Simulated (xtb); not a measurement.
**CH₄ClNOSi: energy and gradient calculation**

System: CH₄ClNOSi, SMILES O[Si]1(Cl)CN1.
Method: GFN2-xTB (xtb 6.7.1).

The geometry was optimised with GFN2-xTB.

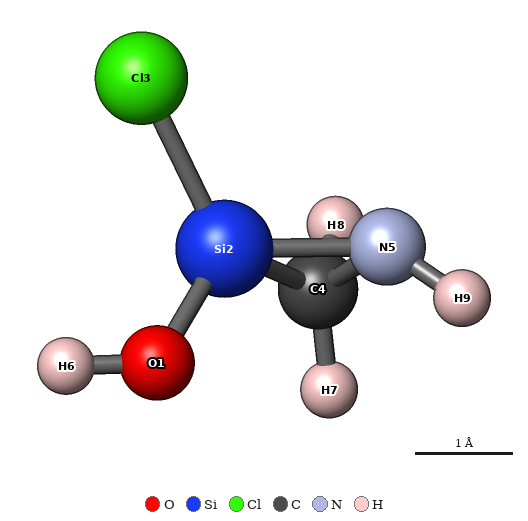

Figure 1. The structure (ball-and-stick view, seen at a tilt; atoms are numbered from 1 in the order of the input).

**Input (start.xyz)**
```
9
CH4ClNOSi
O      0.88406000     1.70776000    -0.21146000
Si     0.44590000     0.28820000     0.44453000
Cl     1.44669000    -0.07577000     2.13599000
C     -0.35697000    -1.01202000    -0.61525000
N     -1.17584000    -0.24925000     0.39430000
H      1.79503000     1.99627000    -0.21224000
H     -0.55150000    -0.79219000    -1.65746000
H     -0.34943000    -2.07627000    -0.41539000
H     -2.04944000     0.16696000     0.11970000
```

**File xcontrol**
```
$chrg 0
$spin 0
$end
```

Hardware: 1 thread of AMD EPYC (Zen 3), 176 GiB of memory available, shared host.

Command:
```bash
xtb start.xyz --json --input xcontrol --grad --gfn 2 > xtb.out
```

**Output**
```
* xtb version 6.7.1
   ID    Z sym.   atoms
    1    8 O      1
    2   14 Si     2
    3   17 Cl     3
    4    6 C      4
    5    7 N      5
    6    1 H      6-9

           -------------------------------------------------
          |                Calculation Setup                |
           -------------------------------------------------

          program call               : xtb start.xyz --json --input xcontrol --grad --gfn 2
          coordinate file            : start.xyz
          omp threads                :                     1

           -------------------------------------------------
          |                 G F N 2 - x T B                 |
           -------------------------------------------------

      * Hamiltonian:
        H0-scaling (s, p, d)           1.850000    2.230000    2.230000
        zeta-weighting                 0.500000
      * Dispersion:
        s8                             2.700000
        a1                             0.520000
        a2                             5.000000
        s9                             5.000000
      * Repulsion:
        kExp                           1.500000    1.000000
        rExp                           1.000000
      * Coulomb:
        alpha                          2.000000
        third order                    shell-resolved
        anisotropic                    true
        a3                             3.000000
        a5                             4.000000
        cn-shift                       1.200000
        cn-exp                         4.000000
        max-rad                        5.000000

          ...................................................
          :                      SETUP                      :
          :.................................................:
          :  # basis functions                  36          :
          :  # atomic orbitals                  34          :
          :  # shells                           16          :
          :  # electrons                        30          :
          :  max. iterations                   250          :
          :  Hamiltonian                  GFN2-xTB          :
          :  restarted?                      false          :
          :  GBSA solvation                  false          :
          :  PC potential                    false          :
          :  electronic temp.          300.0000000     K    :
          :  accuracy                    1.0000000          :
          :  -> integral cutoff          0.2500000E+02      :
          :  -> integral neglect         0.1000000E-07      :
          :  -> SCF convergence          0.1000000E-05 Eh   :
          :  -> wf. convergence          0.1000000E-03 e    :
          :  Broyden damping             0.4000000          :
          :  net charge                          0          :
          :  unpaired electrons                  0          :
          ...................................................

 iter      E             dE          RMSdq      gap      omega  full diag
   1    -17.5582755 -0.175583E+02  0.555E+00    5.42       0.0  T
   2    -17.5974610 -0.391855E-01  0.303E+00    4.67       1.0  T
   3    -17.5951044  0.235656E-02  0.200E+00    5.33       1.0  T
   4    -17.6154744 -0.203700E-01  0.625E-01    4.85       1.0  T
   5    -17.6163576 -0.883157E-03  0.395E-01    4.96       1.0  T
   6    -17.6165171 -0.159478E-03  0.149E-01    4.92       1.0  T
   7    -17.6165497 -0.326227E-04  0.962E-02    4.92       1.0  T
   8    -17.6165660 -0.163381E-04  0.388E-02    4.92       1.0  T
   9    -17.6165690 -0.293362E-05  0.189E-02    4.91       1.8  T
  10    -17.6165707 -0.177884E-05  0.856E-03    4.91       3.9  T
  11    -17.6165703  0.453880E-06  0.950E-03    4.92       3.5  T
  12    -17.6165708 -0.562489E-06  0.363E-03    4.91       9.2  T
  13    -17.6165708  0.946692E-08  0.341E-03    4.91       9.8  T
  14    -17.6165709 -0.716327E-07  0.121E-03    4.91      27.6  T
  15    -17.6165709 -0.949516E-08  0.214E-04    4.91     155.8  T
  16    -17.6165709  0.304102E-09  0.264E-04    4.91     126.1  T

   *** convergence criteria satisfied after 16 iterations ***

         #    Occupation            Energy/Eh            Energy/eV
      -------------------------------------------------------------
         1        2.0000           -1.0563972             -28.7460
       ...           ...                  ...                  ...
         9        2.0000           -0.4868822             -13.2487
        10        2.0000           -0.4818203             -13.1110
        11        2.0000           -0.4508581             -12.2685
        12        2.0000           -0.4421305             -12.0310
        13        2.0000           -0.4369253             -11.8893
        14        2.0000           -0.3976383             -10.8203
        15        2.0000           -0.3609618              -9.8223 (HOMO)
        16                         -0.1804004              -4.9089 (LUMO)
        17                         -0.1564576              -4.2574
        18                         -0.1170197              -3.1843
        19                         -0.0619383              -1.6854
        20                         -0.0079955              -0.2176
       ...                                ...                  ...
        34                          0.9093072              24.7435
      -------------------------------------------------------------
                  HL-Gap            0.1805614 Eh            4.9133 eV
             Fermi-level           -0.2706811 Eh           -7.3656 eV

 SCC (total)                   0 d,  0 h,  0 min,  0.018 sec
 SCC setup                      ...        0 min,  0.000 sec (  1.105%)
 Dispersion                     ...        0 min,  0.000 sec (  0.469%)
 classical contributions        ...        0 min,  0.000 sec (  0.186%)
 integral evaluation            ...        0 min,  0.003 sec ( 14.655%)
 iterations                     ...        0 min,  0.010 sec ( 55.906%)
 molecular gradient             ...        0 min,  0.005 sec ( 26.468%)
 printout                       ...        0 min,  0.000 sec (  1.024%)

         :::::::::::::::::::::::::::::::::::::::::::::::::::::
         ::                     SUMMARY                     ::
         :::::::::::::::::::::::::::::::::::::::::::::::::::::
         :: total energy             -17.481729694290 Eh    ::
         :: gradient norm              0.000567217904 Eh/a0 ::
         :: HOMO-LUMO gap              4.913325431181 eV    ::
         ::.................................................::
         :: SCC energy               -17.616564989896 Eh    ::
         :: -> isotropic ES            0.052210134839 Eh    ::
         :: -> anisotropic ES          0.001510700111 Eh    ::
         :: -> anisotropic XC          0.005101769412 Eh    ::
         :: -> dispersion             -0.005817915350 Eh    ::
         :: repulsion energy           0.134835295606 Eh    ::
         :: add. restraining           0.000000000000 Eh    ::
         :: total charge               0.000000000000 e     ::
         :::::::::::::::::::::::::::::::::::::::::::::::::::::

           -------------------------------------------------
          |                Property Printout                |
           -------------------------------------------------

    * Orbital Energies and Occupations

         #    Occupation            Energy/Eh            Energy/eV
      -------------------------------------------------------------
         1        2.0000           -1.0563972             -28.7460
       ...           ...                  ...                  ...
         3        2.0000           -0.6779820             -18.4488
         4        2.0000           -0.5974365             -16.2571
         5        2.0000           -0.5607827             -15.2597
         6        2.0000           -0.5603899             -15.2490
         7        2.0000           -0.5226772             -14.2228
         8        2.0000           -0.5069466             -13.7947
         9        2.0000           -0.4868822             -13.2487
        10        2.0000           -0.4818203             -13.1110
        11        2.0000           -0.4508581             -12.2685
        12        2.0000           -0.4421305             -12.0310
        13        2.0000           -0.4369253             -11.8893
        14        2.0000           -0.3976383             -10.8203
        15        2.0000           -0.3609618              -9.8223 (HOMO)
        16                         -0.1804004              -4.9089 (LUMO)
        17                         -0.1564576              -4.2574
        18                         -0.1170197              -3.1843
        19                         -0.0619383              -1.6854
        20                         -0.0079955              -0.2176
        21                          0.0085131               0.2317
        22                          0.0176336               0.4798
        23                          0.0192814               0.5247
        24                          0.0254378               0.6922
        25                          0.0344288               0.9369
        26                          0.0476701               1.2972
       ...                                ...                  ...
        34                          0.9093072              24.7435
      -------------------------------------------------------------
                  HL-Gap            0.1805614 Eh            4.9133 eV
             Fermi-level           -0.2706811 Eh           -7.3656 eV

     #   Z          covCN         q      C6AA      α(0)
     1   8 O        1.576    -0.439    21.670     6.282
     2  14 Si       3.278     0.565   121.893    22.586
     3  17 Cl       0.805    -0.218   105.926    15.744
     4   6 C        3.633    -0.091    22.663     6.852
     5   7 N        2.584    -0.336    28.667     7.952
     6   1 H        0.809     0.321     0.659     1.275
     7   1 H        0.925     0.019     2.747     2.592
     8   1 H        0.925     0.034     2.524     2.485
     9   1 H        0.860     0.144     1.443     1.882

 Mol. C6AA /au·bohr⁶  :       1674.974688
 Mol. C8AA /au·bohr⁸  :      60930.120783
 Mol. α(0) /au        :         67.648749

Wiberg/Mayer (AO) data.
largest (>0.10) Wiberg bond orders for each atom

 ---------------------------------------------------------------------------
     #   Z sym  total        # sym  WBO       # sym  WBO       # sym  WBO
 ---------------------------------------------------------------------------
     1   8 O    2.216 --     2 Si   1.180     6 H    0.875
     2  14 Si   4.195 --     1 O    1.180     5 N    1.112     3 Cl   1.034
                             4 C    0.845
     3  17 Cl   1.219 --     2 Si   1.034
     4   6 C    3.922 --     7 H    0.992     8 H    0.985     5 N    0.985
                             2 Si   0.845
     5   7 N    3.175 --     2 Si   1.112     4 C    0.985     9 H    0.957
     6   1 H    0.897 --     1 O    0.875
     7   1 H    1.000 --     4 C    0.992
     8   1 H    0.999 --     4 C    0.985
     9   1 H    0.979 --     5 N    0.957
 ---------------------------------------------------------------------------

Topologies differ in total number of bonds
Writing topology from bond orders to xtbtopo.mol

molecular dipole:
                 x           y           z       tot (Debye)
 q only:        0.445       0.349      -0.558
   full:        0.389       0.471      -0.664       2.294
molecular quadrupole (traceless):
                xx          xy          yy          xz          yz          zz
 q only:        3.199       2.346       1.108      -2.567       0.879      -4.308
  q+dip:        3.850       3.094       0.945      -1.889       0.977      -4.794
   full:        3.952       2.916       0.683      -1.700       1.378      -4.634

           -------------------------------------------------
          | TOTAL ENERGY              -17.481729694290 Eh   |
          | GRADIENT NORM               0.000567217904 Eh/α |
          | HOMO-LUMO GAP               4.913325431181 eV   |
           -------------------------------------------------

------------------------------------------------------------------------
------------------------------------------------------------------------
 total:
 *  cpu-time:     0 d,  0 h,  0 min,  0.042 sec
 * ratio c/w:     1.000 speedup
 SCF:
 *  cpu-time:     0 d,  0 h,  0 min,  0.018 sec
 * ratio c/w:     0.999 speedup
```

**Standard error**
```
normal termination of xtb
```

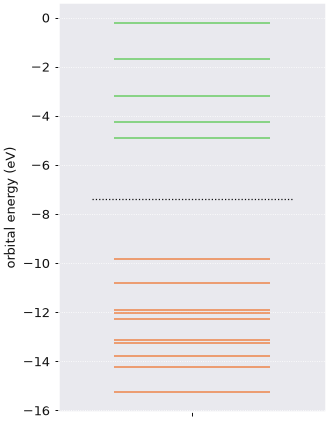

Figure 2. Orbital energies near the frontier; the dotted line parts filled from empty levels, and levels within 0.02 eV of each other stand side by side. Highest filled −9.82 eV, lowest empty −4.91 eV, 4.91 eV apart.

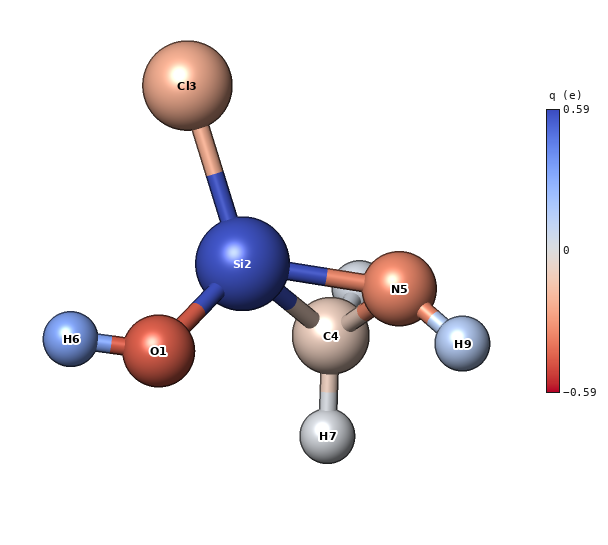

Figure 3. Mulliken charges, as the colour of each atom (ball-and-stick view, seen at a tilt; atoms are numbered from 1 in the order of the input). By element: O −0.44, Si +0.57, Cl −0.22, C −0.09, N −0.34 and H +0.02 to +0.32 e.

**Key numbers**

| quantity | value |
| --- | --- |
| outcome | converged |
| electrons treated | 30 |
| total energy | −17.481730 hartree |
| dispersion energy | −0.005818 hartree |
| basis functions | 36 |
| largest force | 0.019 eV/Å |
| HOMO | −9.82 eV |
| LUMO | −4.91 eV |
| dipole moment | 2.29 D |
| peak memory | 0.069 GiB |
